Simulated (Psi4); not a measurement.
**Run report: GeHCl3, geometry relaxation**

The run: geometry relaxation of GeHCl3, SMILES [Cl][GeH]([Cl])[Cl]. Method and program: M06-2X/6-31G*, RKS (Psi4 1.11).

The geometry comes from this level: PBE0-D4/def2-TZVP.

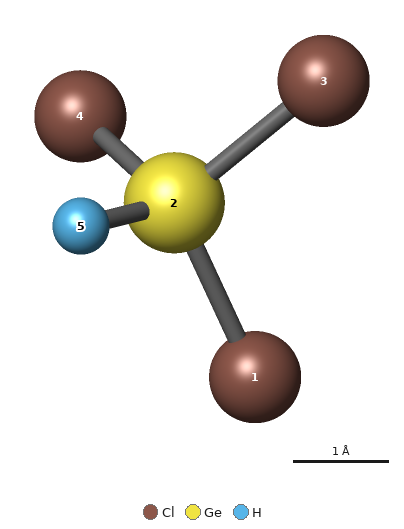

*The input geometry (ball-and-stick view, seen at a tilt; atoms are numbered from 1 in the order of the input). Sticks mark near contacts.*

Bond lengths as drawn: Cl–Ge 2.13 Å and Ge–H 1.52 Å.

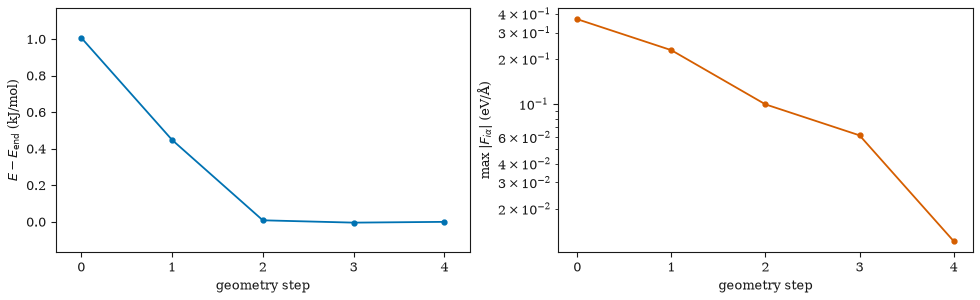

*Progress of the relaxation, step by step (steps are counted from 0).*

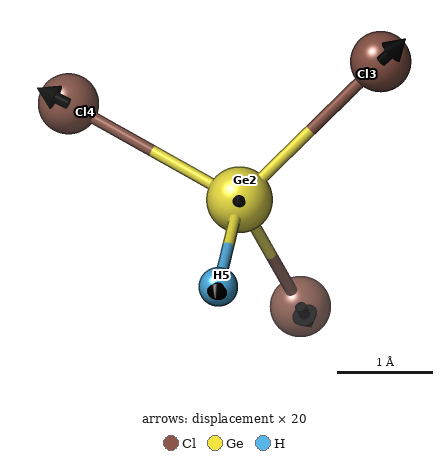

*The starting structure with the displacements as black arrows, magnified 20 times (ball-and-stick view, seen at a tilt). The two geometries are laid on each other by the best rigid fit.*

The largest moves after the best rigid fit, 0.019 Å, are those of Cl1, Cl3 and Cl4. By element the largest moves are Cl 0.019 Å, H 0.011 Å, Ge 0.005 Å. Among the contacts that change: Cl1–Ge2 2.126 → 2.147 Å, Ge2–H5 1.525 → 1.531 Å. Over 4 geometry steps the energy falls by 1.01 kJ/mol. The largest force component goes from 0.37 to 0.012 eV/Å. (Atoms are counted from 1 in the order of the input.)

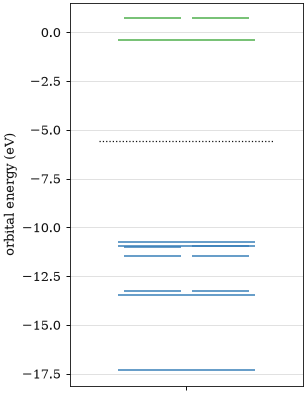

*Orbital energies near the frontier; the dotted line parts filled from empty levels, and levels within 0.02 eV of each other stand side by side.*

Highest filled −10.72 eV, lowest empty −0.39 eV, 10.33 eV apart.

The input and output of the run follow.

**Input (run.py)**
```python
import numpy as np
from ase.calculators.psi4 import Psi4
from ase.io import read
from ase.optimize import BFGS

mol = read('cl3geh.xyz')
calc = Psi4(atoms=mol, method='m06-2x', basis='6-31G*', memory='1600MB', num_threads=1, charge=0, multiplicity=1, label='psi4-calc')
calc.psi4.set_options({'df_basis_scf': 'def2-universal-jkfit'})
mol.calc = calc

opt = BFGS(mol)
done = opt.run(fmax=0.02, steps=60)
print('converged:', done)
for s, p in zip(mol.symbols, mol.positions):
    print(f'{s:2s} {p[0]:12.6f} {p[1]:12.6f} {p[2]:12.6f}')
```

**File cl3geh.xyz**
```
5
Cl3GeH
Cl    -1.177700    -0.012800     1.700700
Ge     0.102400     0.090600     0.006200
Cl     1.117900    -1.767600    -0.185300
Cl    -1.095100     0.385600    -1.725800
H      1.102600     1.230700     0.163000
```

Run as:
```bash
python run.py
```

**What the program printed**
```
gradient() will perform analytic gradient computation.

   => Loading Basis Set <=

    Name: 6-31G*
    Role: ORBITAL
    Keyword: BASIS

         ---------------------------------------------------------
                                   SCF
                              RKS Reference
                        1 Threads,   1525 MiB Core
         ---------------------------------------------------------

  ==> Geometry <==

    Molecular point group: c1
    Full point group: C1

    Geometry (in Angstrom), charge = 0, multiplicity = 1:

       Center              X                  Y                   Z               Mass
    ------------   -----------------  -----------------  -----------------  -----------------
         CL          -1.011587423238     0.215120331533     1.753912119325    34.968852682000
         GE           0.282761121070     0.322156078887     0.044138556161    73.921177761000
         CL           1.305020745651    -1.555578495482    -0.149023831898    34.968852682000
         CL          -0.928261616789     0.617163886981    -1.704006602828    34.968852682000
         H            1.287110330048     1.467133872932     0.201701393303     1.007825032230

  Running in c1 symmetry.

  Rotational constants: A =      0.07010  B =      0.07008  C =      0.03976 [cm^-1]
  Rotational constants: A =   2101.51480  B =   2100.92752  C =   1191.92834 [MHz]
  Nuclear repulsion =  553.942104400635912

  Charge       = 0
  Multiplicity = 1
  Electrons    = 84
  Nalpha       = 42
  Nbeta        = 42

  ==> Algorithm <==

  SCF Algorithm Type is DF.
  DIIS enabled.
  MOM disabled.
  Fractional occupation disabled.
  Guess Type is SAD.
  Energy threshold   = 1.00e-08
  Density threshold  = 1.00e-08
  Integral threshold = 1.00e-12

  ==> Primary Basis <==

  Basis Set: 6-31G*
    Blend: 6-31G*
    Number of shells: 38
    Number of basis functions: 94
    Number of Cartesian functions: 94
    Spherical Harmonics?: false
    Max angular momentum: 2

  ==> DFT Potential <==

   => LibXC <=

    Version 7.1.2

   => Composite Functional: M06-2X <=

    Deriv               =              1
    GGA                 =           TRUE
    Meta                =           TRUE

    Exchange Hybrid     =           TRUE
    MP2 Hybrid          =          FALSE

   => Exchange Functionals <=

    1.0000   XC_HYB_MGGA_X_M06_2X

   => Exact (HF) Exchange <=

    0.5400               HF

   => Correlation Functionals <=

    1.0000   XC_MGGA_C_M06_2X

   => LibXC Density Thresholds  <==

    XC_MGGA_C_M06_2X:  1.00E-12
    XC_HYB_MGGA_X_M06_2X:  1.00E-15

   => Molecular Quadrature <=

    Radial Scheme          =       TREUTLER
    Pruning Scheme         =           NONE
    Nuclear Scheme         =       TREUTLER

    Blocking Scheme        =         OCTREE
    BS radius alpha        =              1
    Pruning alpha          =              1
    Radial Points          =             75
    Spherical Points       =            302
    Total Points           =         106950
    Total Blocks           =            883
    Max Points             =            256
    Max Functions          =             87
    Weights Tolerance      =       1.00E-15

   => Loading Basis Set <=

    Name: DEF2-UNIVERSAL-JKFIT
    Role: JKFIT
    Keyword: DF_BASIS_SCF

  ==> Integral Setup <==

  DFHelper Memory: AOs need 0.063 GiB; user supplied 0.618 GiB.
  SCF_SUBTYPE=INCORE selected. In-core MEM_DF algorithm will be used.
  Using in-core AOs.

  ==> MemDFJK: Density-Fitted J/K Matrices <==

    J tasked:                   Yes
    K tasked:                   Yes
    wK tasked:                   No
    Memory [MiB]:               633
    Algorithm:                 Core
    Schwarz Cutoff:           1E-12
    Mask sparsity (%):       4.5722
    Fitting Condition:        1E-10

   => Auxiliary Basis Set <=

  Basis Set: DEF2-UNIVERSAL-JKFIT
    Blend: DEF2-UNIVERSAL-JKFIT
    Number of shells: 180
    Number of basis functions: 856
    Number of Cartesian functions: 856
    Spherical Harmonics?: false
    Max angular momentum: 5

  Cached 100.0% of DFT collocation blocks in 0.499 [GiB].

  Minimum eigenvalue in the overlap matrix is 6.0952843323E-04.
  Reciprocal condition number of the overlap matrix is 9.8243863570E-05.
    Using symmetric orthogonalization.

  ==> Pre-Iterations <==

  SCF Guess: Superposition of Atomic Densities via on-the-fly atomic UHF (no occupation information).

   -------------------------
    Irrep   Nso     Nmo
   -------------------------
     A         94      94
   -------------------------
    Total      94      94
   -------------------------

  ==> Iterations <==

                           Total Energy        Delta E     RMS |[F,P]|

   @DF-RKS iter SAD: -3454.43179520904096   -3.45443e+03   0.00000e+00
   @DF-RKS iter   1: -3456.65442799026005   -2.22263e+00   2.88832e-02 DIIS/ADIIS
   @DF-RKS iter   2: -3456.21873179431532    4.35696e-01   3.62906e-02 DIIS/ADIIS
   @DF-RKS iter   3: -3457.94187397534506   -1.72314e+00   6.95152e-04 DIIS/ADIIS
   @DF-RKS iter   4: -3457.94342033829435   -1.54636e-03   3.71457e-04 DIIS/ADIIS
   @DF-RKS iter   5: -3457.94410489755683   -6.84559e-04   7.80408e-05 DIIS
   @DF-RKS iter   6: -3457.94413599984182   -3.11023e-05   8.53689e-06 DIIS
   @DF-RKS iter   7: -3457.94413647625834   -4.76417e-07   2.98486e-06 DIIS
   @DF-RKS iter   8: -3457.94413653158290   -5.53246e-08   3.38504e-07 DIIS
   @DF-RKS iter   9: -3457.94413653267793   -1.09503e-09   7.07606e-08 DIIS
   @DF-RKS iter  10: -3457.94413653272022   -4.22915e-11   1.61153e-08 DIIS
   @DF-RKS iter  11: -3457.94413653272204   -1.81899e-12   3.97918e-09 DIIS
  Energy and wave function converged.

  ==> Post-Iterations <==

   Electrons on quadrature grid:
      Ntotal   =   84.0000021483 ; deviation = 2.148e-06

    Orbital Energies [Eh]
    ---------------------

    Doubly Occupied:

       1A   -401.139194     2A   -102.679655     3A   -102.679490
       4A   -102.679433     5A    -50.660273     6A    -45.191975
       7A    -45.191974     8A    -45.190984     9A     -9.829100
      10A     -9.828949    11A     -9.828891    12A     -7.551647
      13A     -7.551500    14A     -7.551442    15A     -7.546606
      16A     -7.546556    17A     -7.546454    18A     -7.546402
      19A     -7.546395    20A     -7.546337    21A     -6.626790
      22A     -4.790697    23A     -4.790696    24A     -4.787075
      25A     -1.509158    26A     -1.509148    27A     -1.505443
      28A     -1.503802    29A     -1.503792    30A     -0.963518
      31A     -0.928856    32A     -0.928754    33A     -0.636506
      34A     -0.495636    35A     -0.486523    36A     -0.486467
      37A     -0.420907    38A     -0.420881    39A     -0.403416
      40A     -0.403320    41A     -0.401752    42A     -0.394040

    Virtual:

      43A     -0.014373    44A      0.026052    45A      0.026124
      46A      0.095328    47A      0.123039    48A      0.168264
      49A      0.189413    50A      0.189431    51A      0.380961
      52A      0.380987    53A      0.387961    54A      0.388025
      55A      0.422048    56A      0.475537    57A      0.475548
      58A      0.496690    59A      0.532670    60A      0.532770
      61A      0.562000    62A      0.588067    63A      0.588195
      64A      0.649456    65A      0.705516    66A      0.705681
      67A      0.708655    68A      0.900959    69A      0.914192
      70A      0.917942    71A      0.917999    72A      0.920309
      73A      0.923360    74A      0.923379    75A      0.951662
      76A      0.951715    77A      0.952317    78A      1.045236
      79A      1.076412    80A      1.076517    81A      1.174379
      82A      1.291099    83A      1.291183    84A      1.308083
      85A      3.386749    86A      3.386782    87A      3.467947
      88A      3.498048    89A      3.498074    90A      3.809063
      91A      4.316525    92A      4.316932    93A      4.358597
      94A     86.727429

    Final Occupation by Irrep:
              A
    DOCC [    42 ]
    NA   [    42 ]
    NB   [    42 ]

  @DF-RKS Final Energy: -3457.94413653272204

   => Energetics <=

    Nuclear Repulsion Energy =            553.9421044006359125
    One-Electron Energy =               -5904.3967926060286118
    Two-Electron Energy =                1970.0626027231935495
    DFT Exchange-Correlation Energy =     -77.5520510505226497
    Empirical Dispersion Energy =           0.0000000000000000
    VV10 Nonlocal Energy =                  0.0000000000000000
    Total Energy =                      -3457.9441365327215863

Computation Completed

Properties will be evaluated at   0.000000,   0.000000,   0.000000 [a0]

Properties computed using the SCF density matrix

 Multipole Moments:

 ------------------------------------------------------------------------------------
     Multipole            Electronic (a.u.)      Nuclear  (a.u.)        Total (a.u.)
 ------------------------------------------------------------------------------------

 L = 1.  Multiply by 2.5417464519 to convert [e a0] to [Debye]
 Dipole X            :          1.3340706           -0.8628769            0.4711937
 Dipole Y            :          1.5188343           -0.9824201            0.5364142
 Dipole Z            :          0.2065929           -0.1339366            0.0726564
 Magnitude           :                                                    0.7176647

 ------------------------------------------------------------------------------------

	total time  =          5 seconds =       0.08 minutes

         ------------------------------------------------------------
                                   SCF GRAD
         ------------------------------------------------------------

  ==> Geometry <==

    Molecular point group: c1
    Full point group: C1

    Geometry (in Angstrom), charge = 0, multiplicity = 1:

       Center              X                  Y                   Z               Mass
    ------------   -----------------  -----------------  -----------------  -----------------
         CL          -1.011587423238     0.215120331533     1.753912119325    34.968852682000
         GE           0.282761121070     0.322156078887     0.044138556161    73.921177761000
         CL           1.305020745651    -1.555578495482    -0.149023831898    34.968852682000
         CL          -0.928261616789     0.617163886981    -1.704006602828    34.968852682000
         H            1.287110330048     1.467133872932     0.201701393303     1.007825032230

  Nuclear repulsion =  553.942104400635912

  ==> Basis Set <==

  Basis Set: 6-31G*
    Blend: 6-31G*
    Number of shells: 38
    Number of basis functions: 94
    Number of Cartesian functions: 94
    Spherical Harmonics?: false
    Max angular momentum: 2

  ==> DFJKGrad: Density-Fitted SCF Gradients <==

    Gradient:                    1
    J tasked:                  Yes
    K tasked:                  Yes
    wK tasked:                  No
    Integrals threads:           1
    Memory [MiB]:             1144
    Schwarz Cutoff:          1E-12
    Fitting Condition:       1E-10

   => Auxiliary Basis Set <=

  Basis Set: DEF2-UNIVERSAL-JKFIT
    Blend: DEF2-UNIVERSAL-JKFIT
    Number of shells: 180
    Number of basis functions: 856
    Number of Cartesian functions: 856
    Spherical Harmonics?: false
    Max angular momentum: 5

  ==> DFT Potential <==

   => LibXC <=

    Version 7.1.2

   => Composite Functional: M06-2X <=

    Deriv               =              1
    GGA                 =           TRUE
    Meta                =           TRUE

    Exchange Hybrid     =           TRUE
    MP2 Hybrid          =          FALSE

   => Exchange Functionals <=

    1.0000   XC_HYB_MGGA_X_M06_2X

   => Exact (HF) Exchange <=

    0.5400               HF

   => Correlation Functionals <=

    1.0000   XC_MGGA_C_M06_2X

   => LibXC Density Thresholds  <==

    XC_MGGA_C_M06_2X:  1.00E-12
    XC_HYB_MGGA_X_M06_2X:  1.00E-15

   => Molecular Quadrature <=

    Radial Scheme          =       TREUTLER
    Pruning Scheme         =           NONE
    Nuclear Scheme         =       TREUTLER

    Blocking Scheme        =         OCTREE
    BS radius alpha        =              1
    Pruning alpha          =              1
    Radial Points          =             75
    Spherical Points       =            302
    Total Points           =         106950
    Total Blocks           =            883
    Max Points             =            256
    Max Functions          =             87
    Weights Tolerance      =       1.00E-15

  -Total Gradient:
     Atom            X                  Y                   Z
    ------   -----------------  -----------------  -----------------
       1        0.000214949831     0.000097386491    -0.000018355441
       2        0.000236781536     0.000073837699    -0.000004184944
       3       -0.000061585409    -0.000104303377    -0.000078962321
       4       -0.000016375383    -0.000014512233     0.000030758909
       5        0.000185103264     0.000216927686     0.000042521496

	total time  =          1 seconds =       0.02 minutes
```

**Standard output**
```
Step     Time          Energy          fmax
BFGS:    0 00:53:58   -94095.442304        0.421298
BFGS:    1 00:54:04   -94095.448099        0.276184
BFGS:    2 00:54:10   -94095.452662        0.140772
BFGS:    3 00:54:16   -94095.452793        0.079182
BFGS:    4 00:54:22   -94095.452750        0.014826
converged: True
Cl    -1.188828    -0.013051     1.716332
Ge     0.105520     0.093985     0.006559
Cl     1.127780    -1.783750    -0.186604
Cl    -1.105502     0.388993    -1.741586
H      1.109870     1.238963     0.164122
```

**Trajectory as extended XYZ (Å, eV, eV/Å), 5 frames, from step=0 to step=4**
```
5
Properties=species:S:1:pos:R:3:forces:R:3 step=0 energy=-94095.44307
Cl   -1.1777   -0.0128    1.7007   -0.2413  -0.0142   0.3293
Ge    0.1024    0.0906    0.0062    0.1848   0.2169   0.0290
Cl    1.1179   -1.7676   -0.1853    0.2011  -0.3683  -0.0378
Cl   -1.0951    0.3856   -1.7258   -0.2218   0.0609  -0.3327
H     1.1026    1.2307    0.1630    0.0746   0.0847   0.0114
5
Properties=species:S:1:pos:R:3:forces:R:3 step=1 energy=-94095.44886
Cl   -1.1815   -0.0134    1.7053   -0.1619  -0.0048   0.2237
Ge    0.1047    0.0933    0.0066    0.0578   0.0559   0.0030
Cl    1.1204   -1.7732   -0.1859    0.1384  -0.2288  -0.0201
Cl   -1.0986    0.3861   -1.7306   -0.1494   0.0464  -0.2249
H     1.1033    1.2315    0.1631    0.1017   0.1164   0.0158
5
Properties=species:S:1:pos:R:3:forces:R:3 step=2 energy=-94095.45343
Cl   -1.1881   -0.0132    1.7150   -0.0002   0.0053   0.0138
Ge    0.1077    0.0965    0.0069   -0.0995  -0.0993  -0.0072
Cl    1.1266   -1.7827   -0.1867    0.0221  -0.0123   0.0006
Cl   -1.1047    0.3884   -1.7401    0.0011   0.0091  -0.0168
H     1.1077    1.2366    0.1638    0.0699   0.0786   0.0107
5
Properties=species:S:1:pos:R:3:forces:R:3 step=3 energy=-94095.45356
Cl   -1.1882   -0.0126    1.7160    0.0006   0.0055   0.0035
Ge    0.1071    0.0960    0.0068   -0.0486  -0.0618  -0.0094
Cl    1.1279   -1.7832   -0.1867    0.0035   0.0150   0.0096
Cl   -1.1047    0.3893   -1.7411   -0.0064   0.0087  -0.0030
H     1.1095    1.2387    0.1641    0.0269   0.0300   0.0041
5
Properties=species:S:1:pos:R:3:forces:R:3 step=4 energy=-94095.45352
Cl   -1.1879   -0.0120    1.7165   -0.0111  -0.0050   0.0009
Ge    0.1065    0.0951    0.0067   -0.0122  -0.0038   0.0002
Cl    1.1287   -1.7827   -0.1865    0.0032   0.0054   0.0041
Cl   -1.1046    0.3901   -1.7415    0.0008   0.0008  -0.0016
H     1.1108    1.2401    0.1643   -0.0095  -0.0112  -0.0022
```

**Key numbers**

| quantity | value |
| --- | --- |
| outcome | converged |
| total energy | −3457.944137 hartree |
| basis functions | 94 |
| HOMO | −10.72 eV |
| LUMO | −0.39 eV |
| dipole moment | 1.82 D |
| hardware | 1 thread of Intel Xeon (Granite Rapids), 32 GiB of memory available, shared host |
| wall time | 32 s |
| peak memory | 0.95 GiB |
